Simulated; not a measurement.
Molecular dynamics of GeH₅BrO (part 1 of 5)

The run: molecular dynamics of GeH₅BrO. Method and program: RKS B3LYP-D4/def2-SVP.

It belongs to a series of runs on one base structure; here: dynamics from the highest image of the converged band.

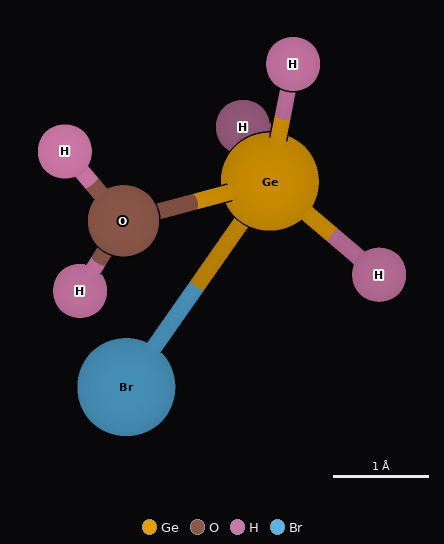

Figure 1. The structure as given in the input (ball-and-stick view, seen at a tilt). Sticks mark near contacts.

## Input
```yaml
crystal:
  periodic: [false, false, false]
  atoms:
    - { symbol: Ge, position_ang: [0.072737, -0.171245, -0.10095] }
    - { symbol: O, position_ang: [0.098361, -0.066455, 1.96235] }
    - { symbol: H, position_ang: [-0.768464, -0.022845, 2.400639] }
    - { symbol: H, position_ang: [1.409684, 0.306853, -0.664489] }
    - { symbol: H, position_ang: [-0.870671, 1.068915, 0.002782] }
    - { symbol: H, position_ang: [-0.74525, -1.246016, -0.826278] }
    - { symbol: Br, position_ang: [1.435522, -2.380728, 0.953277] }
    - { symbol: H, position_ang: [0.556379, -0.953079, 2.153769] }
basis:
  gaussian: { orbitals: def2-SVP }
hamiltonian:
  xc: b3lyp
  dispersion: d4
md:
  timestep: 0.5
  n_steps: 199
  ensemble: nve
  temperature: 300.0
  initial_velocities: maxwell_boltzmann
  seed: 6256
```

Run on 2 threads of Arm Neoverse V1, 24 GiB of memory available, shared host.

Launch command:
```bash
dft run input.yaml --threads 2 --pin off --max-ram 3072MiB --backend cpu --events-out ev --progress --plain --runs-dir out
```

## Output
```
Engine: dft, aarch64-unknown-linux-gnu
Functional definition: B3LYP
  parameter a0 = 0.2
  parameter ax = 0.72
  parameter ac = 0.81
  exchange = (1 - a0 - ax)*slater_x + ax*b88_x + a0*exact_x
  correlation = (1 - ac)*vwn_rpa_c + ac*lyp_c
1084 factors; integrals over basis functions are off by at most 2.9e-4 eV
mean field evaluation 1: about -128674.6297 eV, gradient 4.4e1 eV
mean field evaluation 2: about -128669.8157 eV, gradient 6.9e1 eV
mean field evaluation 4: about -128677.8511 eV, gradient 3.4e0 eV
mean field evaluation 8: about -128677.8787 eV, gradient 1.3e-1 eV
mean field evaluation 16: about -128677.8788 eV, gradient 1.1e-5 eV
mean field -128677.87878348 eV, -4728.8248242940 hartree, gradient 1.1e-5 eV, S^2 0.000000; 0 other end points of the search recorded, 0 dependent functions left out
the calculation of the forces begins
reference -128677.87902816 eV, -4728.8248332859 hartree; 40, 40 occupied and 63, 63 virtual orbitals, 1084 factors
md step     0: t =     0.00 fs  T =   300.0 K  F+E_penalty+E_count = -128678.12090190 eV  E_kin = 0.232668 eV  conserved = -128677.88823391 eV  (26 SCF iters)
these checks for a lower state are left out or cut short: starts, cluster_reference, orbital_swaps, neighbouring_geometries, increment
1084 factors; integrals over basis functions are off by at most 2.9e-4 eV
mean field -128677.87563055 eV, -4728.8247084261 hartree, gradient 3.5e-5 eV, S^2 0.000000; 0 other end points of the search recorded, 0 dependent functions left out
the calculation of the forces begins
reference -128677.87587567 eV, -4728.8247174341 hartree; 40, 40 occupied and 63, 63 virtual orbitals, 1084 factors
md step     1: t =     0.50 fs  T =   295.8 K  F+E_penalty+E_count = -128678.11751085 eV  E_kin = 0.229373 eV  conserved = -128677.88813831 eV  (24 SCF iters)
[... from here on the SCF iterations and repeated set-up lines of each step are left out, up to the last step ...]
md step     2: t =     1.00 fs  T =   284.7 K  F+E_penalty+E_count = -128678.10872203 eV  E_kin = 0.220780 eV  conserved = -128677.88794155 eV  (25 SCF iters)
md step     3: t =     1.50 fs  T =   270.5 K  F+E_penalty+E_count = -128678.09755179 eV  E_kin = 0.209822 eV  conserved = -128677.88773002 eV  (25 SCF iters)
md step     4: t =     2.00 fs  T =   257.5 K  F+E_penalty+E_count = -128678.08730053 eV  E_kin = 0.199725 eV  conserved = -128677.88757591 eV  (25 SCF iters)
md step     5: t =     2.50 fs  T =   248.7 K  F+E_penalty+E_count = -128678.08039164 eV  E_kin = 0.192869 eV  conserved = -128677.88752252 eV  (26 SCF iters)
md step     6: t =     3.00 fs  T =   245.1 K  F+E_penalty+E_count = -128678.07766720 eV  E_kin = 0.190087 eV  conserved = -128677.88757999 eV  (26 SCF iters)
md step     7: t =     3.50 fs  T =   245.6 K  F+E_penalty+E_count = -128678.07822150 eV  E_kin = 0.190496 eV  conserved = -128677.88772539 eV  (26 SCF iters)
md step     8: t =     4.00 fs  T =   247.4 K  F+E_penalty+E_count = -128678.07978166 eV  E_kin = 0.191879 eV  conserved = -128677.88790294 eV  (26 SCF iters)
md step     9: t =     4.50 fs  T =   247.0 K  F+E_penalty+E_count = -128678.07961131 eV  E_kin = 0.191578 eV  conserved = -128677.88803313 eV  (26 SCF iters)
md step    10: t =     5.00 fs  T =   242.1 K  F+E_penalty+E_count = -128678.07577109 eV  E_kin = 0.187733 eV  conserved = -128677.88803844 eV  (26 SCF iters)
md step    11: t =     5.50 fs  T =   232.6 K  F+E_penalty+E_count = -128678.06828695 eV  E_kin = 0.180395 eV  conserved = -128677.88789220 eV  (26 SCF iters)
md step    12: t =     6.00 fs  T =   221.6 K  F+E_penalty+E_count = -128678.05949093 eV  E_kin = 0.171831 eV  conserved = -128677.88765993 eV  (26 SCF iters)
md step    13: t =     6.50 fs  T =   213.4 K  F+E_penalty+E_count = -128678.05296067 eV  E_kin = 0.165476 eV  conserved = -128677.88748442 eV  (26 SCF iters)
md step    14: t =     7.00 fs  T =   211.3 K  F+E_penalty+E_count = -128678.05136429 eV  E_kin = 0.163875 eV  conserved = -128677.88748880 eV  (26 SCF iters)
md step    15: t =     7.50 fs  T =   215.3 K  F+E_penalty+E_count = -128678.05462911 eV  E_kin = 0.166952 eV  conserved = -128677.88767663 eV  (26 SCF iters)
md step    16: t =     8.00 fs  T =   221.7 K  F+E_penalty+E_count = -128678.05989047 eV  E_kin = 0.171964 eV  conserved = -128677.88792658 eV  (26 SCF iters)
md step    17: t =     8.50 fs  T =   225.9 K  F+E_penalty+E_count = -128678.06329110 eV  E_kin = 0.175200 eV  conserved = -128677.88809084 eV  (26 SCF iters)
md step    18: t =     9.00 fs  T =   224.5 K  F+E_penalty+E_count = -128678.06221922 eV  E_kin = 0.174125 eV  conserved = -128677.88809452 eV  (26 SCF iters)
md step    19: t =     9.50 fs  T =   217.3 K  F+E_penalty+E_count = -128678.05650103 eV  E_kin = 0.168541 eV  conserved = -128677.88795978 eV  (26 SCF iters)
md step    20: t =    10.00 fs  T =   206.8 K  F+E_penalty+E_count = -128678.04813377 eV  E_kin = 0.160369 eV  conserved = -128677.88776485 eV  (27 SCF iters)
md step    21: t =    10.50 fs  T =   196.7 K  F+E_penalty+E_count = -128678.04011292 eV  E_kin = 0.152520 eV  conserved = -128677.88759301 eV  (26 SCF iters)
md step    22: t =    11.00 fs  T =   190.3 K  F+E_penalty+E_count = -128678.03512228 eV  E_kin = 0.147619 eV  conserved = -128677.88750306 eV  (23 SCF iters)
md step    23: t =    11.50 fs  T =   189.6 K  F+E_penalty+E_count = -128678.03457904 eV  E_kin = 0.147058 eV  conserved = -128677.88752074 eV  (23 SCF iters)
md step    24: t =    12.00 fs  T =   194.1 K  F+E_penalty+E_count = -128678.03820787 eV  E_kin = 0.150569 eV  conserved = -128677.88763888 eV  (23 SCF iters)
md step    25: t =    12.50 fs  T =   201.6 K  F+E_penalty+E_count = -128678.04415702 eV  E_kin = 0.156338 eV  conserved = -128677.88781890 eV  (26 SCF iters)
md step    26: t =    13.00 fs  T =   208.4 K  F+E_penalty+E_count = -128678.04962723 eV  E_kin = 0.161632 eV  conserved = -128677.88799513 eV  (25 SCF iters)
md step    27: t =    13.50 fs  T =   211.3 K  F+E_penalty+E_count = -128678.05193002 eV  E_kin = 0.163842 eV  conserved = -128677.88808823 eV  (26 SCF iters)
md step    28: t =    14.00 fs  T =   208.5 K  F+E_penalty+E_count = -128678.04972214 eV  E_kin = 0.161683 eV  conserved = -128677.88803885 eV  (26 SCF iters)
md step    29: t =    14.50 fs  T =   201.2 K  F+E_penalty+E_count = -128678.04387708 eV  E_kin = 0.156023 eV  conserved = -128677.88785369 eV  (26 SCF iters)
md step    30: t =    15.00 fs  T =   193.0 K  F+E_penalty+E_count = -128678.03731360 eV  E_kin = 0.149685 eV  conserved = -128677.88762848 eV  (26 SCF iters)
md step    31: t =    15.50 fs  T =   188.2 K  F+E_penalty+E_count = -128678.03350016 eV  E_kin = 0.145997 eV  conserved = -128677.88750334 eV  (23 SCF iters)
md step    32: t =    16.00 fs  T =   189.3 K  F+E_penalty+E_count = -128678.03434328 eV  E_kin = 0.146780 eV  conserved = -128677.88756283 eV  (23 SCF iters)
md step    33: t =    16.50 fs  T =   194.9 K  F+E_penalty+E_count = -128678.03893381 eV  E_kin = 0.151168 eV  conserved = -128677.88776595 eV  (26 SCF iters)
md step    34: t =    17.00 fs  T =   201.4 K  F+E_penalty+E_count = -128678.04415430 eV  E_kin = 0.156175 eV  conserved = -128677.88797974 eV  (26 SCF iters)
md step    35: t =    17.50 fs  T =   204.5 K  F+E_penalty+E_count = -128678.04666715 eV  E_kin = 0.158586 eV  conserved = -128677.88808079 eV  (26 SCF iters)
md step    36: t =    18.00 fs  T =   202.1 K  F+E_penalty+E_count = -128678.04480736 eV  E_kin = 0.156779 eV  conserved = -128677.88802846 eV  (26 SCF iters)
md step    37: t =    18.50 fs  T =   195.2 K  F+E_penalty+E_count = -128678.03926726 eV  E_kin = 0.151402 eV  conserved = -128677.88786503 eV  (26 SCF iters)
md step    38: t =    19.00 fs  T =   186.7 K  F+E_penalty+E_count = -128678.03250612 eV  E_kin = 0.144834 eV  conserved = -128677.88767178 eV  (26 SCF iters)
md step    39: t =    19.50 fs  T =   180.5 K  F+E_penalty+E_count = -128678.02750348 eV  E_kin = 0.139977 eV  conserved = -128677.88752691 eV  (23 SCF iters)
md step    40: t =    20.00 fs  T =   179.3 K  F+E_penalty+E_count = -128678.02651832 eV  E_kin = 0.139036 eV  conserved = -128677.88748196 eV  (23 SCF iters)
md step    41: t =    20.50 fs  T =   184.0 K  F+E_penalty+E_count = -128678.03025345 eV  E_kin = 0.142700 eV  conserved = -128677.88755329 eV  (24 SCF iters)
md step    42: t =    21.00 fs  T =   193.2 K  F+E_penalty+E_count = -128678.03758224 eV  E_kin = 0.149860 eV  conserved = -128677.88772263 eV  (27 SCF iters)
md step    43: t =    21.50 fs  T =   203.6 K  F+E_penalty+E_count = -128678.04585834 eV  E_kin = 0.157922 eV  conserved = -128677.88793607 eV  (26 SCF iters)
md step    44: t =    22.00 fs  T =   211.0 K  F+E_penalty+E_count = -128678.05178077 eV  E_kin = 0.163667 eV  conserved = -128677.88811396 eV  (26 SCF iters)
md step    45: t =    22.50 fs  T =   212.1 K  F+E_penalty+E_count = -128678.05265723 eV  E_kin = 0.164484 eV  conserved = -128677.88817319 eV  (26 SCF iters)
md step    46: t =    23.00 fs  T =   205.8 K  F+E_penalty+E_count = -128678.04768387 eV  E_kin = 0.159616 eV  conserved = -128677.88806818 eV  (26 SCF iters)
md step    47: t =    23.50 fs  T =   194.4 K  F+E_penalty+E_count = -128678.03858690 eV  E_kin = 0.150750 eV  conserved = -128677.88783683 eV  (26 SCF iters)
md step    48: t =    24.00 fs  T =   182.3 K  F+E_penalty+E_count = -128678.02897837 eV  E_kin = 0.141375 eV  conserved = -128677.88760358 eV  (26 SCF iters)
md step    49: t =    24.50 fs  T =   174.0 K  F+E_penalty+E_count = -128678.02244352 eV  E_kin = 0.134935 eV  conserved = -128677.88750806 eV  (26 SCF iters)
md step    50: t =    25.00 fs  T =   171.3 K  F+E_penalty+E_count = -128678.02045115 eV  E_kin = 0.132851 eV  conserved = -128677.88759997 eV  (26 SCF iters)
md step    51: t =    25.50 fs  T =   172.5 K  F+E_penalty+E_count = -128678.02161216 eV  E_kin = 0.133811 eV  conserved = -128677.88780078 eV  (26 SCF iters)
md step    52: t =    26.00 fs  T =   173.9 K  F+E_penalty+E_count = -128678.02283978 eV  E_kin = 0.134868 eV  conserved = -128677.88797161 eV  (26 SCF iters)
md step    53: t =    26.50 fs  T =   172.0 K  F+E_penalty+E_count = -128678.02143559 eV  E_kin = 0.133419 eV  conserved = -128677.88801627 eV  (26 SCF iters)
md step    54: t =    27.00 fs  T =   165.9 K  F+E_penalty+E_count = -128678.01659223 eV  E_kin = 0.128664 eV  conserved = -128677.88792774 eV  (26 SCF iters)
md step    55: t =    27.50 fs  T =   157.1 K  F+E_penalty+E_count = -128678.00957258 eV  E_kin = 0.121808 eV  conserved = -128677.88776464 eV  (26 SCF iters)
md step    56: t =    28.00 fs  T =   148.6 K  F+E_penalty+E_count = -128678.00284868 eV  E_kin = 0.115244 eV  conserved = -128677.88760471 eV  (26 SCF iters)
md step    57: t =    28.50 fs  T =   143.6 K  F+E_penalty+E_count = -128677.99889797 eV  E_kin = 0.111389 eV  conserved = -128677.88750933 eV  (23 SCF iters)
md step    58: t =    29.00 fs  T =   144.0 K  F+E_penalty+E_count = -128677.99921255 eV  E_kin = 0.111702 eV  conserved = -128677.88751102 eV  (23 SCF iters)
md step    59: t =    29.50 fs  T =   149.8 K  F+E_penalty+E_count = -128678.00376391 eV  E_kin = 0.116153 eV  conserved = -128677.88761104 eV  (23 SCF iters)
md step    60: t =    30.00 fs  T =   158.9 K  F+E_penalty+E_count = -128678.01097807 eV  E_kin = 0.123199 eV  conserved = -128677.88777923 eV  (24 SCF iters)
md step    61: t =    30.50 fs  T =   168.0 K  F+E_penalty+E_count = -128678.01821705 eV  E_kin = 0.130258 eV  conserved = -128677.88795899 eV  (25 SCF iters)
md step    62: t =    31.00 fs  T =   173.6 K  F+E_penalty+E_count = -128678.02271040 eV  E_kin = 0.134638 eV  conserved = -128677.88807280 eV  (26 SCF iters)
md step    63: t =    31.50 fs  T =   173.7 K  F+E_penalty+E_count = -128678.02276761 eV  E_kin = 0.134716 eV  conserved = -128677.88805182 eV  (26 SCF iters)
md step    64: t =    32.00 fs  T =   168.8 K  F+E_penalty+E_count = -128678.01880845 eV  E_kin = 0.130927 eV  conserved = -128677.88788138 eV  (27 SCF iters)
md step    65: t =    32.50 fs  T =   162.3 K  F+E_penalty+E_count = -128678.01352369 eV  E_kin = 0.125888 eV  conserved = -128677.88763599 eV  (26 SCF iters)
md step    66: t =    33.00 fs  T =   158.9 K  F+E_penalty+E_count = -128678.01068657 eV  E_kin = 0.123229 eV  conserved = -128677.88745736 eV  (24 SCF iters)
md step    67: t =    33.50 fs  T =   161.9 K  F+E_penalty+E_count = -128678.01301171 eV  E_kin = 0.125551 eV  conserved = -128677.88746098 eV  (24 SCF iters)
md step    68: t =    34.00 fs  T =   171.2 K  F+E_penalty+E_count = -128678.02044436 eV  E_kin = 0.132800 eV  conserved = -128677.88764448 eV  (26 SCF iters)
md step    69: t =    34.50 fs  T =   183.5 K  F+E_penalty+E_count = -128678.03019707 eV  E_kin = 0.142307 eV  conserved = -128677.88789030 eV  (26 SCF iters)
md step    70: t =    35.00 fs  T =   194.0 K  F+E_penalty+E_count = -128678.03849542 eV  E_kin = 0.150436 eV  conserved = -128677.88805947 eV  (26 SCF iters)
md step    71: t =    35.50 fs  T =   199.3 K  F+E_penalty+E_count = -128678.04268164 eV  E_kin = 0.154600 eV  conserved = -128677.88808205 eV  (26 SCF iters)
md step    72: t =    36.00 fs  T =   199.0 K  F+E_penalty+E_count = -128678.04232955 eV  E_kin = 0.154353 eV  conserved = -128677.88797612 eV  (26 SCF iters)
md step    73: t =    36.50 fs  T =   195.0 K  F+E_penalty+E_count = -128678.03902851 eV  E_kin = 0.151218 eV  conserved = -128677.88781068 eV  (26 SCF iters)
md step    74: t =    37.00 fs  T =   190.4 K  F+E_penalty+E_count = -128678.03534576 eV  E_kin = 0.147686 eV  conserved = -128677.88766005 eV  (26 SCF iters)
md step    75: t =    37.50 fs  T =   188.3 K  F+E_penalty+E_count = -128678.03365390 eV  E_kin = 0.146076 eV  conserved = -128677.88757810 eV  (26 SCF iters)
md step    76: t =    38.00 fs  T =   190.4 K  F+E_penalty+E_count = -128678.03525813 eV  E_kin = 0.147669 eV  conserved = -128677.88758928 eV  (26 SCF iters)
md step    77: t =    38.50 fs  T =   196.4 K  F+E_penalty+E_count = -128678.03998620 eV  E_kin = 0.152297 eV  conserved = -128677.88768901 eV  (26 SCF iters)
md step    78: t =    39.00 fs  T =   204.3 K  F+E_penalty+E_count = -128678.04626270 eV  E_kin = 0.158419 eV  conserved = -128677.88784415 eV  (26 SCF iters)
md step    79: t =    39.50 fs  T =   211.0 K  F+E_penalty+E_count = -128678.05165765 eV  E_kin = 0.163663 eV  conserved = -128677.88799455 eV  (26 SCF iters)
md step    80: t =    40.00 fs  T =   213.8 K  F+E_penalty+E_count = -128678.05385452 eV  E_kin = 0.165789 eV  conserved = -128677.88806552 eV  (26 SCF iters)
md step    81: t =    40.50 fs  T =   211.2 K  F+E_penalty+E_count = -128678.05181519 eV  E_kin = 0.163816 eV  conserved = -128677.88799881 eV  (26 SCF iters)
md step    82: t =    41.00 fs  T =   204.8 K  F+E_penalty+E_count = -128678.04664137 eV  E_kin = 0.158843 eV  conserved = -128677.88779801 eV  (26 SCF iters)
md step    83: t =    41.50 fs  T =   198.4 K  F+E_penalty+E_count = -128678.04145828 eV  E_kin = 0.153903 eV  conserved = -128677.88755488 eV  (26 SCF iters)
md step    84: t =    42.00 fs  T =   196.7 K  F+E_penalty+E_count = -128678.03998105 eV  E_kin = 0.152569 eV  conserved = -128677.88741203 eV  (26 SCF iters)
md step    85: t =    42.50 fs  T =   202.3 K  F+E_penalty+E_count = -128678.04436921 eV  E_kin = 0.156904 eV  conserved = -128677.88746486 eV  (27 SCF iters)
md step    86: t =    43.00 fs  T =   214.2 K  F+E_penalty+E_count = -128678.05381425 eV  E_kin = 0.166130 eV  conserved = -128677.88768413 eV  (26 SCF iters)
md step    87: t =    43.50 fs  T =   228.3 K  F+E_penalty+E_count = -128678.06497177 eV  E_kin = 0.177033 eV  conserved = -128677.88793879 eV  (25 SCF iters)
md step    88: t =    44.00 fs  T =   239.6 K  F+E_penalty+E_count = -128678.07391096 eV  E_kin = 0.185815 eV  conserved = -128677.88809557 eV  (26 SCF iters)
md step    89: t =    44.50 fs  T =   245.0 K  F+E_penalty+E_count = -128678.07814555 eV  E_kin = 0.190047 eV  conserved = -128677.88809829 eV  (26 SCF iters)
md step    90: t =    45.00 fs  T =   244.4 K  F+E_penalty+E_count = -128678.07754789 eV  E_kin = 0.189573 eV  conserved = -128677.88797508 eV  (26 SCF iters)
md step    91: t =    45.50 fs  T =   240.1 K  F+E_penalty+E_count = -128678.07397300 eV  E_kin = 0.186174 eV  conserved = -128677.88779868 eV  (26 SCF iters)
md step    92: t =    46.00 fs  T =   235.3 K  F+E_penalty+E_count = -128678.07015444 eV  E_kin = 0.182511 eV  conserved = -128677.88764360 eV  (26 SCF iters)
md step    93: t =    46.50 fs  T =   233.3 K  F+E_penalty+E_count = -128678.06852526 eV  E_kin = 0.180962 eV  conserved = -128677.88756304 eV  (26 SCF iters)
md step    94: t =    47.00 fs  T =   235.7 K  F+E_penalty+E_count = -128678.07035819 eV  E_kin = 0.182778 eV  conserved = -128677.88758035 eV  (25 SCF iters)
md step    95: t =    47.50 fs  T =   242.0 K  F+E_penalty+E_count = -128678.07538022 eV  E_kin = 0.187692 eV  conserved = -128677.88768856 eV  (25 SCF iters)
md step    96: t =    48.00 fs  T =   250.2 K  F+E_penalty+E_count = -128678.08189549 eV  E_kin = 0.194047 eV  conserved = -128677.88784820 eV  (25 SCF iters)
md step    97: t =    48.50 fs  T =   257.1 K  F+E_penalty+E_count = -128678.08742428 eV  E_kin = 0.199431 eV  conserved = -128677.88799292 eV  (25 SCF iters, 3 dispersion substeps)
md step    98: t =    49.00 fs  T =   260.1 K  F+E_penalty+E_count = -128678.08976810 eV  E_kin = 0.201723 eV  conserved = -128677.88804520 eV  (25 SCF iters, 3 dispersion substeps)
md step    99: t =    49.50 fs  T =   258.2 K  F+E_penalty+E_count = -128678.08820448 eV  E_kin = 0.200250 eV  conserved = -128677.88795427 eV  (25 SCF iters, 3 dispersion substeps)
md step   100: t =    50.00 fs  T =   253.3 K  F+E_penalty+E_count = -128678.08421118 eV  E_kin = 0.196467 eV  conserved = -128677.88774423 eV  (24 SCF iters, 3 dispersion substeps)
md step   101: t =    50.50 fs  T =   249.5 K  F+E_penalty+E_count = -128678.08103765 eV  E_kin = 0.193511 eV  conserved = -128677.88752704 eV  (24 SCF iters, 3 dispersion substeps)
md step   102: t =    51.00 fs  T =   250.8 K  F+E_penalty+E_count = -128678.08198583 eV  E_kin = 0.194543 eV  conserved = -128677.88744272 eV  (25 SCF iters, 3 dispersion substeps)
md step   103: t =    51.50 fs  T =   258.9 K  F+E_penalty+E_count = -128678.08832084 eV  E_kin = 0.200765 eV  conserved = -128677.88755548 eV  (25 SCF iters, 3 dispersion substeps)
md step   104: t =    52.00 fs  T =   271.5 K  F+E_penalty+E_count = -128678.09833630 eV  E_kin = 0.210540 eV  conserved = -128677.88779632 eV  (26 SCF iters, 3 dispersion substeps)
md step   105: t =    52.50 fs  T =   284.1 K  F+E_penalty+E_count = -128678.10836129 eV  E_kin = 0.220340 eV  conserved = -128677.88802165 eV  (26 SCF iters, 3 dispersion substeps)
md step   106: t =    53.00 fs  T =   292.4 K  F+E_penalty+E_count = -128678.11491608 eV  E_kin = 0.226800 eV  conserved = -128677.88811618 eV  (26 SCF iters, 3 dispersion substeps)
md step   107: t =    53.50 fs  T =   294.5 K  F+E_penalty+E_count = -128678.11648627 eV  E_kin = 0.228432 eV  conserved = -128677.88805395 eV  (26 SCF iters, 3 dispersion substeps)
md step   108: t =    54.00 fs  T =   291.5 K  F+E_penalty+E_count = -128678.11397925 eV  E_kin = 0.226093 eV  conserved = -128677.88788613 eV  (26 SCF iters, 3 dispersion substeps)
md step   109: t =    54.50 fs  T =   286.6 K  F+E_penalty+E_count = -128678.10998861 eV  E_kin = 0.222296 eV  conserved = -128677.88769278 eV  (26 SCF iters, 3 dispersion substeps)
md step   110: t =    55.00 fs  T =   283.7 K  F+E_penalty+E_count = -128678.10754671 eV  E_kin = 0.220000 eV  conserved = -128677.88754654 eV  (25 SCF iters, 3 dispersion substeps)
md step   111: t =    55.50 fs  T =   285.6 K  F+E_penalty+E_count = -128678.10896316 eV  E_kin = 0.221469 eV  conserved = -128677.88749423 eV  (25 SCF iters, 3 dispersion substeps)
md step   112: t =    56.00 fs  T =   293.4 K  F+E_penalty+E_count = -128678.11506537 eV  E_kin = 0.227514 eV  conserved = -128677.88755100 eV  (26 SCF iters, 3 dispersion substeps)
```
